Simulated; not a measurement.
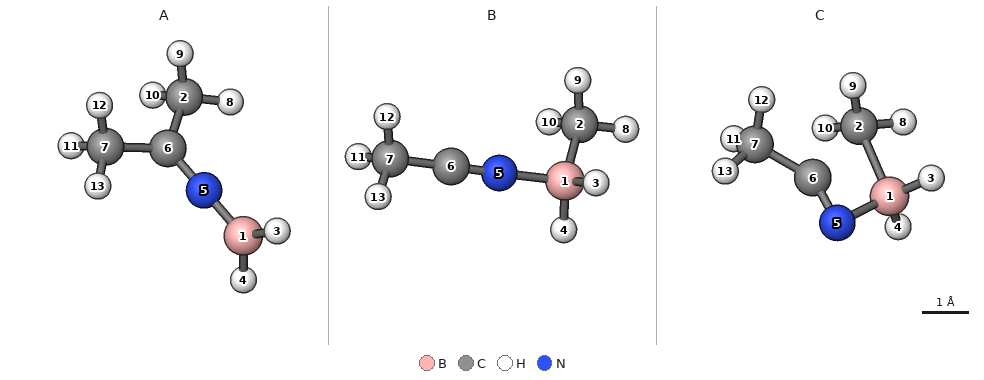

Three geometries of C3H8BN: a saddle point and the two relaxed ends that it joins, in shuffled order. A ball-and-stick model, seen at a tilt. Sticks join atoms that are closer than about 1.2 times the sum of their covalent radii (a little more with hydrogen).

Stationary points at PBE0-D4/def2-TZVP, single-point energies with CCSD(T)/CBS (def2-TZVPP where no basis is named). The energies are electronic, without zero-point or thermal terms, and both ends are the relaxed geometries reached downhill from the saddle, with any fragments still in contact. CCSD(T)/CBS stands for a frozen-core estimate: MP2 correlation extrapolated from def2-TZVPP and def2-QZVPP, CCSD(T) minus MP2 from the smaller set.

Identify the saddle point and describe the reaction.

Frame C is the saddle point. From B over the saddle to A, a bond forms: C2–C6 (3.54 → 1.95 → 1.50 Å). A bond breaks: B1–C2 (1.61 → 1.84 → 3.62 Å). The saddle has one imaginary mode, 440i cm⁻¹. The end B keeps a soft imaginary mode of 26i cm⁻¹, so it isn't quite a minimum. With CCSD(T)/CBS the barrier is 37.0 kcal/mol from B and 54.6 kcal/mol from A, and A lies 17.6 kcal/mol below B.

Run times: 3 of the runs behind this (PBE0-D4/def2-TZVP vibrational analysis; inputs of 13 atoms) took 2.2 to 2.4 min of wall time each, on 4 threads of Arm Neoverse V2. Launch command: `dft run in.yaml --threads 4 --pin off --events-out ev --progress --plain --max-ram 9574MiB`. The hosts were shared, and the program was a development build.
